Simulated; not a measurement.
Run report: ZnHCl2, molecular dynamics (part 1 of 3)

System: ZnHCl2, multiplicity 2.
Method: UHF/def2-SVP.

It belongs to a series of runs on one base structure; here: dynamics from the highest image of the converged band. Figures and captions count atoms from 1; the log counts them from 0 in places.

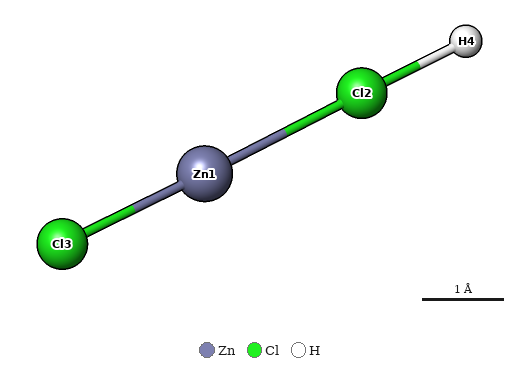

The structure as given in the input (ball-and-stick view, seen at an oblique angle; atoms are numbered from 1 in the order of the input). Sticks mark near contacts.

### Input file
```yaml
crystal:
  periodic: [false, false, false]
  atoms:
    - { symbol: Zn, position_ang: [-0.010274, 0.000786, 0.052551] }
    - { symbol: Cl, position_ang: [-0.005698, -0.002925, 2.446026] }
    - { symbol: Cl, position_ang: [0.022734, -0.008324, -2.108974] }
    - { symbol: H, position_ang: [-0.006763, 0.010462, 4.020399] }
magnetization:
  spin_polarized: true
  initial_magnetization: 1
basis:
  gaussian: { orbitals: def2-SVP }
hamiltonian:
  xc: hf
md:
  timestep: 0.5
  n_steps: 200
  ensemble: nve
  temperature: 300.0
  initial_velocities: maxwell_boltzmann
  seed: 2390
```

Launched with:
```bash
dft run input.yaml --threads 1 --pin off --max-ram 2048MiB --backend cpu --events-out ev --progress --plain --runs-dir out
```

### What the program printed
```
Engine: dft, aarch64-unknown-linux-gnu
Functional definition: HF
  exchange = exact_x
  correlation = 0
709 factors; integrals over basis functions are off by at most 4.7e-4 eV
mean field evaluation 1: about -73383.2600 eV, gradient 1.2e1 eV
mean field evaluation 2: about -73383.2703 eV, gradient 1.2e1 eV
mean field evaluation 4: about -73384.6207 eV, gradient 2.4e0 eV
mean field evaluation 8: about -73384.8252 eV, gradient 1.9e-1 eV
mean field -73384.82541836 eV, -2696.8425921035 hartree, gradient 1.8e-5 eV, S^2 0.813399; 0 other end points of the search recorded, 0 dependent functions left out
the calculation of the forces begins
reference -73384.82541836 eV, -2696.8425921035 hartree; 33, 32 occupied and 39, 40 virtual orbitals, 709 factors
md step     0: t =     0.00 fs  T =   300.0 K  F+E_penalty+E_count = -73384.82541836 eV  E_kin = 0.077556 eV  conserved = -73384.74786236 eV  (40 SCF iters)
these checks for a lower state are left out or cut short: starts, cluster_reference, orbital_swaps, neighbouring_geometries, increment
709 factors; integrals over basis functions are off by at most 4.7e-4 eV
mean field evaluation 16: about -73384.8271 eV, gradient 5.9e-2 eV
mean field -73384.82711251 eV, -2696.8426543623 hartree, gradient 1.2e-5 eV, S^2 0.814047; 0 other end points of the search recorded, 0 dependent functions left out
the calculation of the forces begins
reference -73384.82711251 eV, -2696.8426543623 hartree; 33, 32 occupied and 39, 40 virtual orbitals, 709 factors
md step     1: t =     0.50 fs  T =   306.5 K  F+E_penalty+E_count = -73384.82711251 eV  E_kin = 0.079249 eV  conserved = -73384.74786379 eV  (34 SCF iters)
[... from here on the SCF iterations and repeated set-up lines of each step are left out, up to the last step ...]
md step     2: t =     1.00 fs  T =   327.2 K  F+E_penalty+E_count = -73384.83244561 eV  E_kin = 0.084594 eV  conserved = -73384.74785136 eV  (34 SCF iters)
md step     3: t =     1.50 fs  T =   363.1 K  F+E_penalty+E_count = -73384.84169767 eV  E_kin = 0.093869 eV  conserved = -73384.74782843 eV  (34 SCF iters)
md step     4: t =     2.00 fs  T =   416.0 K  F+E_penalty+E_count = -73384.85535141 eV  E_kin = 0.107552 eV  conserved = -73384.74779989 eV  (34 SCF iters)
md step     5: t =     2.50 fs  T =   488.3 K  F+E_penalty+E_count = -73384.87402008 eV  E_kin = 0.126248 eV  conserved = -73384.74777241 eV  (35 SCF iters)
md step     6: t =     3.00 fs  T =   582.5 K  F+E_penalty+E_count = -73384.89834845 eV  E_kin = 0.150594 eV  conserved = -73384.74775422 eV  (34 SCF iters)
md step     7: t =     3.50 fs  T =   700.7 K  F+E_penalty+E_count = -73384.92888938 eV  E_kin = 0.181135 eV  conserved = -73384.74775435 eV  (32 SCF iters)
md step     8: t =     4.00 fs  T =   844.0 K  F+E_penalty+E_count = -73384.96596699 eV  E_kin = 0.218187 eV  conserved = -73384.74777998 eV  (31 SCF iters)
md step     9: t =     4.50 fs  T =  1012.4 K  F+E_penalty+E_count = -73385.00955465 eV  E_kin = 0.261719 eV  conserved = -73384.74783556 eV  (31 SCF iters)
md step    10: t =     5.00 fs  T =  1204.1 K  F+E_penalty+E_count = -73385.05919444 eV  E_kin = 0.311274 eV  conserved = -73384.74792032 eV  (30 SCF iters)
md step    11: t =     5.50 fs  T =  1415.6 K  F+E_penalty+E_count = -73385.11398575 eV  E_kin = 0.365958 eV  conserved = -73384.74802785 eV  (30 SCF iters)
md step    12: t =     6.00 fs  T =  1642.1 K  F+E_penalty+E_count = -73385.17265216 eV  E_kin = 0.424505 eV  conserved = -73384.74814745 eV  (30 SCF iters)
md step    13: t =     6.50 fs  T =  1877.6 K  F+E_penalty+E_count = -73385.23367534 eV  E_kin = 0.485409 eV  conserved = -73384.74826650 eV  (32 SCF iters)
md step    14: t =     7.00 fs  T =  2116.3 K  F+E_penalty+E_count = -73385.29546588 eV  E_kin = 0.547093 eV  conserved = -73384.74837280 eV  (31 SCF iters)
md step    15: t =     7.50 fs  T =  2352.1 K  F+E_penalty+E_count = -73385.35653479 eV  E_kin = 0.608077 eV  conserved = -73384.74845731 eV  (31 SCF iters)
md step    16: t =     8.00 fs  T =  2580.5 K  F+E_penalty+E_count = -73385.41562923 eV  E_kin = 0.667114 eV  conserved = -73384.74851548 eV  (32 SCF iters)
md step    17: t =     8.50 fs  T =  2797.7 K  F+E_penalty+E_count = -73385.47181112 eV  E_kin = 0.723264 eV  conserved = -73384.74854748 eV  (31 SCF iters)
md step    18: t =     9.00 fs  T =  3001.4 K  F+E_penalty+E_count = -73385.52447331 eV  E_kin = 0.775916 eV  conserved = -73384.74855693 eV  (32 SCF iters)
md step    19: t =     9.50 fs  T =  3190.3 K  F+E_penalty+E_count = -73385.57330573 eV  E_kin = 0.824756 eV  conserved = -73384.74854956 eV  (32 SCF iters)
md step    20: t =    10.00 fs  T =  3364.2 K  F+E_penalty+E_count = -73385.61823150 eV  E_kin = 0.869700 eV  conserved = -73384.74853123 eV  (32 SCF iters)
md step    21: t =    10.50 fs  T =  3523.3 K  F+E_penalty+E_count = -73385.65935005 eV  E_kin = 0.910831 eV  conserved = -73384.74851930 eV  (31 SCF iters)
md step    22: t =    11.00 fs  T =  3668.3 K  F+E_penalty+E_count = -73385.69682356 eV  E_kin = 0.948332 eV  conserved = -73384.74849200 eV  (32 SCF iters)
md step    23: t =    11.50 fs  T =  3800.3 K  F+E_penalty+E_count = -73385.73090770 eV  E_kin = 0.982444 eV  conserved = -73384.74846376 eV  (32 SCF iters)
md step    24: t =    12.00 fs  T =  3920.2 K  F+E_penalty+E_count = -73385.76187622 eV  E_kin = 1.013441 eV  conserved = -73384.74843546 eV  (36 SCF iters)
md step    25: t =    12.50 fs  T =  4029.1 K  F+E_penalty+E_count = -73385.79001722 eV  E_kin = 1.041610 eV  conserved = -73384.74840767 eV  (32 SCF iters)
md step    26: t =    13.00 fs  T =  4128.3 K  F+E_penalty+E_count = -73385.81562341 eV  E_kin = 1.067243 eV  conserved = -73384.74838083 eV  (33 SCF iters)
md step    27: t =    13.50 fs  T =  4218.7 K  F+E_penalty+E_count = -73385.83898393 eV  E_kin = 1.090628 eV  conserved = -73384.74835550 eV  (33 SCF iters)
md step    28: t =    14.00 fs  T =  4301.6 K  F+E_penalty+E_count = -73385.86037575 eV  E_kin = 1.112043 eV  conserved = -73384.74833231 eV  (33 SCF iters)
md step    29: t =    14.50 fs  T =  4377.8 K  F+E_penalty+E_count = -73385.88005488 eV  E_kin = 1.131743 eV  conserved = -73384.74831179 eV  (33 SCF iters)
md step    30: t =    15.00 fs  T =  4448.2 K  F+E_penalty+E_count = -73385.89824876 eV  E_kin = 1.149954 eV  conserved = -73384.74829430 eV  (33 SCF iters)
md step    31: t =    15.50 fs  T =  4513.7 K  F+E_penalty+E_count = -73385.91515106 eV  E_kin = 1.166871 eV  conserved = -73384.74827999 eV  (33 SCF iters)
md step    32: t =    16.00 fs  T =  4574.7 K  F+E_penalty+E_count = -73385.93091901 eV  E_kin = 1.182651 eV  conserved = -73384.74826848 eV  (33 SCF iters)
md step    33: t =    16.50 fs  T =  4631.8 K  F+E_penalty+E_count = -73385.94567508 eV  E_kin = 1.197415 eV  conserved = -73384.74826004 eV  (34 SCF iters)
md step    34: t =    17.00 fs  T =  4685.3 K  F+E_penalty+E_count = -73385.95950820 eV  E_kin = 1.211254 eV  conserved = -73384.74825405 eV  (34 SCF iters)
md step    35: t =    17.50 fs  T =  4735.5 K  F+E_penalty+E_count = -73385.97247883 eV  E_kin = 1.224229 eV  conserved = -73384.74825002 eV  (34 SCF iters)
md step    36: t =    18.00 fs  T =  4782.5 K  F+E_penalty+E_count = -73385.98462367 eV  E_kin = 1.236376 eV  conserved = -73384.74824772 eV  (33 SCF iters)
md step    37: t =    18.50 fs  T =  4826.4 K  F+E_penalty+E_count = -73385.99595978 eV  E_kin = 1.247713 eV  conserved = -73384.74824671 eV  (33 SCF iters)
md step    38: t =    19.00 fs  T =  4867.1 K  F+E_penalty+E_count = -73386.00648900 eV  E_kin = 1.258242 eV  conserved = -73384.74824676 eV  (33 SCF iters)
md step    39: t =    19.50 fs  T =  4904.7 K  F+E_penalty+E_count = -73386.01620109 eV  E_kin = 1.267953 eV  conserved = -73384.74824761 eV  (32 SCF iters)
md step    40: t =    20.00 fs  T =  4939.0 K  F+E_penalty+E_count = -73386.02507652 eV  E_kin = 1.276828 eV  conserved = -73384.74824901 eV  (32 SCF iters)
md step    41: t =    20.50 fs  T =  4970.0 K  F+E_penalty+E_count = -73386.03308882 eV  E_kin = 1.284838 eV  conserved = -73384.74825103 eV  (32 SCF iters)
md step    42: t =    21.00 fs  T =  4997.5 K  F+E_penalty+E_count = -73386.04020579 eV  E_kin = 1.291952 eV  conserved = -73384.74825338 eV  (31 SCF iters)
md step    43: t =    21.50 fs  T =  5021.4 K  F+E_penalty+E_count = -73386.04639147 eV  E_kin = 1.298135 eV  conserved = -73384.74825608 eV  (31 SCF iters)
md step    44: t =    22.00 fs  T =  5041.6 K  F+E_penalty+E_count = -73386.05160708 eV  E_kin = 1.303348 eV  conserved = -73384.74825903 eV  (32 SCF iters)
md step    45: t =    22.50 fs  T =  5057.8 K  F+E_penalty+E_count = -73386.05581234 eV  E_kin = 1.307550 eV  conserved = -73384.74826208 eV  (32 SCF iters)
md step    46: t =    23.00 fs  T =  5070.0 K  F+E_penalty+E_count = -73386.05896677 eV  E_kin = 1.310702 eV  conserved = -73384.74826515 eV  (32 SCF iters)
md step    47: t =    23.50 fs  T =  5078.0 K  F+E_penalty+E_count = -73386.06103083 eV  E_kin = 1.312763 eV  conserved = -73384.74826812 eV  (37 SCF iters)
md step    48: t =    24.00 fs  T =  5081.6 K  F+E_penalty+E_count = -73386.06196741 eV  E_kin = 1.313696 eV  conserved = -73384.74827100 eV  (32 SCF iters)
md step    49: t =    24.50 fs  T =  5080.7 K  F+E_penalty+E_count = -73386.06173186 eV  E_kin = 1.313470 eV  conserved = -73384.74826159 eV  (32 SCF iters)
md step    50: t =    25.00 fs  T =  5075.3 K  F+E_penalty+E_count = -73386.06031919 eV  E_kin = 1.312055 eV  conserved = -73384.74826376 eV  (29 SCF iters)
md step    51: t =    25.50 fs  T =  5065.1 K  F+E_penalty+E_count = -73386.05769373 eV  E_kin = 1.309428 eV  conserved = -73384.74826562 eV  (29 SCF iters)
md step    52: t =    26.00 fs  T =  5050.2 K  F+E_penalty+E_count = -73386.05384023 eV  E_kin = 1.305573 eV  conserved = -73384.74826697 eV  (29 SCF iters)
md step    53: t =    26.50 fs  T =  5030.5 K  F+E_penalty+E_count = -73386.04875224 eV  E_kin = 1.300485 eV  conserved = -73384.74826773 eV  (29 SCF iters)
md step    54: t =    27.00 fs  T =  5006.1 K  F+E_penalty+E_count = -73386.04243310 eV  E_kin = 1.294165 eV  conserved = -73384.74826781 eV  (29 SCF iters)
md step    55: t =    27.50 fs  T =  4976.9 K  F+E_penalty+E_count = -73386.03489679 eV  E_kin = 1.286630 eV  conserved = -73384.74826689 eV  (29 SCF iters)
md step    56: t =    28.00 fs  T =  4943.2 K  F+E_penalty+E_count = -73386.02617007 eV  E_kin = 1.277904 eV  conserved = -73384.74826558 eV  (29 SCF iters)
md step    57: t =    28.50 fs  T =  4905.0 K  F+E_penalty+E_count = -73386.01629118 eV  E_kin = 1.268028 eV  conserved = -73384.74826327 eV  (29 SCF iters)
md step    58: t =    29.00 fs  T =  4862.5 K  F+E_penalty+E_count = -73386.00531231 eV  E_kin = 1.257052 eV  conserved = -73384.74826007 eV  (29 SCF iters)
md step    59: t =    29.50 fs  T =  4816.0 K  F+E_penalty+E_count = -73385.99329938 eV  E_kin = 1.245043 eV  conserved = -73384.74825597 eV  (29 SCF iters)
md step    60: t =    30.00 fs  T =  4765.9 K  F+E_penalty+E_count = -73385.98033228 eV  E_kin = 1.232081 eV  conserved = -73384.74825093 eV  (29 SCF iters)
md step    61: t =    30.50 fs  T =  4712.4 K  F+E_penalty+E_count = -73385.96650504 eV  E_kin = 1.218260 eV  conserved = -73384.74824498 eV  (29 SCF iters)
md step    62: t =    31.00 fs  T =  4656.1 K  F+E_penalty+E_count = -73385.95192547 eV  E_kin = 1.203687 eV  conserved = -73384.74823814 eV  (29 SCF iters)
md step    63: t =    31.50 fs  T =  4597.3 K  F+E_penalty+E_count = -73385.93671464 eV  E_kin = 1.188484 eV  conserved = -73384.74823048 eV  (29 SCF iters)
md step    64: t =    32.00 fs  T =  4536.5 K  F+E_penalty+E_count = -73385.92100604 eV  E_kin = 1.172784 eV  conserved = -73384.74822205 eV  (29 SCF iters)
md step    65: t =    32.50 fs  T =  4474.4 K  F+E_penalty+E_count = -73385.90494435 eV  E_kin = 1.156731 eV  conserved = -73384.74821295 eV  (29 SCF iters)
md step    66: t =    33.00 fs  T =  4411.6 K  F+E_penalty+E_count = -73385.88868394 eV  E_kin = 1.140481 eV  conserved = -73384.74820330 eV  (29 SCF iters)
md step    67: t =    33.50 fs  T =  4348.6 K  F+E_penalty+E_count = -73385.87238699 eV  E_kin = 1.124194 eV  conserved = -73384.74819323 eV  (29 SCF iters)
md step    68: t =    34.00 fs  T =  4286.1 K  F+E_penalty+E_count = -73385.85622136 eV  E_kin = 1.108038 eV  conserved = -73384.74818290 eV  (29 SCF iters)
md step    69: t =    34.50 fs  T =  4224.8 K  F+E_penalty+E_count = -73385.84035833 eV  E_kin = 1.092186 eV  conserved = -73384.74817271 eV  (29 SCF iters)
md step    70: t =    35.00 fs  T =  4165.3 K  F+E_penalty+E_count = -73385.82496898 eV  E_kin = 1.076807 eV  conserved = -73384.74816238 eV  (29 SCF iters)
md step    71: t =    35.50 fs  T =  4108.3 K  F+E_penalty+E_count = -73385.81022261 eV  E_kin = 1.062070 eV  conserved = -73384.74815231 eV  (29 SCF iters)
md step    72: t =    36.00 fs  T =  4054.4 K  F+E_penalty+E_count = -73385.79628295 eV  E_kin = 1.048140 eV  conserved = -73384.74814277 eV  (29 SCF iters)
md step    73: t =    36.50 fs  T =  4004.2 K  F+E_penalty+E_count = -73385.78330503 eV  E_kin = 1.035171 eV  conserved = -73384.74813393 eV  (36 SCF iters)
md step    74: t =    37.00 fs  T =  3958.3 K  F+E_penalty+E_count = -73385.77143228 eV  E_kin = 1.023306 eV  conserved = -73384.74812597 eV  (21 SCF iters)
md step    75: t =    37.50 fs  T =  3917.2 K  F+E_penalty+E_count = -73385.76079354 eV  E_kin = 1.012674 eV  conserved = -73384.74811908 eV  (20 SCF iters)
md step    76: t =    38.00 fs  T =  3881.3 K  F+E_penalty+E_count = -73385.75150023 eV  E_kin = 1.003387 eV  conserved = -73384.74811342 eV  (20 SCF iters)
md step    77: t =    38.50 fs  T =  3850.9 K  F+E_penalty+E_count = -73385.74364394 eV  E_kin = 0.995535 eV  conserved = -73384.74810913 eV  (20 SCF iters)
md step    78: t =    39.00 fs  T =  3826.4 K  F+E_penalty+E_count = -73385.73729424 eV  E_kin = 0.989188 eV  conserved = -73384.74810623 eV  (20 SCF iters)
md step    79: t =    39.50 fs  T =  3807.8 K  F+E_penalty+E_count = -73385.73249738 eV  E_kin = 0.984392 eV  conserved = -73384.74810503 eV  (19 SCF iters)
md step    80: t =    40.00 fs  T =  3795.3 K  F+E_penalty+E_count = -73385.72927440 eV  E_kin = 0.981169 eV  conserved = -73384.74810524 eV  (21 SCF iters)
md step    81: t =    40.50 fs  T =  3788.9 K  F+E_penalty+E_count = -73385.72762169 eV  E_kin = 0.979515 eV  conserved = -73384.74810714 eV  (21 SCF iters)
md step    82: t =    41.00 fs  T =  3788.5 K  F+E_penalty+E_count = -73385.72750999 eV  E_kin = 0.979399 eV  conserved = -73384.74811059 eV  (22 SCF iters)
md step    83: t =    41.50 fs  T =  3793.8 K  F+E_penalty+E_count = -73385.72888559 eV  E_kin = 0.980770 eV  conserved = -73384.74811551 eV  (22 SCF iters)
md step    84: t =    42.00 fs  T =  3804.5 K  F+E_penalty+E_count = -73385.73167143 eV  E_kin = 0.983550 eV  conserved = -73384.74812179 eV  (22 SCF iters)
md step    85: t =    42.50 fs  T =  3820.4 K  F+E_penalty+E_count = -73385.73576888 eV  E_kin = 0.987640 eV  conserved = -73384.74812927 eV  (22 SCF iters)
md step    86: t =    43.00 fs  T =  3840.8 K  F+E_penalty+E_count = -73385.74106005 eV  E_kin = 0.992922 eV  conserved = -73384.74813779 eV  (22 SCF iters)
md step    87: t =    43.50 fs  T =  3865.3 K  F+E_penalty+E_count = -73385.74741056 eV  E_kin = 0.999263 eV  conserved = -73384.74814713 eV  (28 SCF iters)
md step    88: t =    44.00 fs  T =  3893.4 K  F+E_penalty+E_count = -73385.75467256 eV  E_kin = 1.006515 eV  conserved = -73384.74815710 eV  (29 SCF iters)
md step    89: t =    44.50 fs  T =  3924.3 K  F+E_penalty+E_count = -73385.76268815 eV  E_kin = 1.014521 eV  conserved = -73384.74816746 eV  (29 SCF iters)
md step    90: t =    45.00 fs  T =  3957.6 K  F+E_penalty+E_count = -73385.77129276 eV  E_kin = 1.023115 eV  conserved = -73384.74817783 eV  (29 SCF iters)
md step    91: t =    45.50 fs  T =  3992.5 K  F+E_penalty+E_count = -73385.78031930 eV  E_kin = 1.032131 eV  conserved = -73384.74818826 eV  (29 SCF iters)
md step    92: t =    46.00 fs  T =  4028.3 K  F+E_penalty+E_count = -73385.78960092 eV  E_kin = 1.041403 eV  conserved = -73384.74819842 eV  (28 SCF iters)
md step    93: t =    46.50 fs  T =  4064.5 K  F+E_penalty+E_count = -73385.79897484 eV  E_kin = 1.050767 eV  conserved = -73384.74820795 eV  (30 SCF iters)
md step    94: t =    47.00 fs  T =  4100.5 K  F+E_penalty+E_count = -73385.80828600 eV  E_kin = 1.060069 eV  conserved = -73384.74821692 eV  (31 SCF iters)
md step    95: t =    47.50 fs  T =  4135.7 K  F+E_penalty+E_count = -73385.81738924 eV  E_kin = 1.069164 eV  conserved = -73384.74822503 eV  (31 SCF iters)
md step    96: t =    48.00 fs  T =  4169.6 K  F+E_penalty+E_count = -73385.82615241 eV  E_kin = 1.077920 eV  conserved = -73384.74823215 eV  (31 SCF iters)
md step    97: t =    48.50 fs  T =  4201.7 K  F+E_penalty+E_count = -73385.83445851 eV  E_kin = 1.086220 eV  conserved = -73384.74823819 eV  (31 SCF iters)
md step    98: t =    49.00 fs  T =  4231.6 K  F+E_penalty+E_count = -73385.84220740 eV  E_kin = 1.093964 eV  conserved = -73384.74824301 eV  (31 SCF iters)
md step    99: t =    49.50 fs  T =  4259.1 K  F+E_penalty+E_count = -73385.84931718 eV  E_kin = 1.101071 eV  conserved = -73384.74824660 eV  (31 SCF iters)
md step   100: t =    50.00 fs  T =  4283.9 K  F+E_penalty+E_count = -73385.85572507 eV  E_kin = 1.107476 eV  conserved = -73384.74824893 eV  (31 SCF iters)
md step   101: t =    50.50 fs  T =  4305.8 K  F+E_penalty+E_count = -73385.86138776 eV  E_kin = 1.113138 eV  conserved = -73384.74825000 eV  (36 SCF iters)
md step   102: t =    51.00 fs  T =  4324.7 K  F+E_penalty+E_count = -73385.86628141 eV  E_kin = 1.118032 eV  conserved = -73384.74824985 eV  (31 SCF iters)
md step   103: t =    51.50 fs  T =  4340.7 K  F+E_penalty+E_count = -73385.87040113 eV  E_kin = 1.122153 eV  conserved = -73384.74824854 eV  (31 SCF iters)
md step   104: t =    52.00 fs  T =  4353.7 K  F+E_penalty+E_count = -73385.87376013 eV  E_kin = 1.125514 eV  conserved = -73384.74824613 eV  (31 SCF iters)
md step   105: t =    52.50 fs  T =  4363.9 K  F+E_penalty+E_count = -73385.87638855 eV  E_kin = 1.128146 eV  conserved = -73384.74824276 eV  (31 SCF iters)
md step   106: t =    53.00 fs  T =  4371.4 K  F+E_penalty+E_count = -73385.87833178 eV  E_kin = 1.130093 eV  conserved = -73384.74823853 eV  (31 SCF iters)
md step   107: t =    53.50 fs  T =  4376.5 K  F+E_penalty+E_count = -73385.87964874 eV  E_kin = 1.131415 eV  conserved = -73384.74823357 eV  (31 SCF iters)
```

Cost: the run behind this (4 atoms in its input) needed 5.4 min (wall time) on one thread of Arm Neoverse V1, with a peak memory of 0.17 GiB. The host was shared with other jobs. The program was a development build.
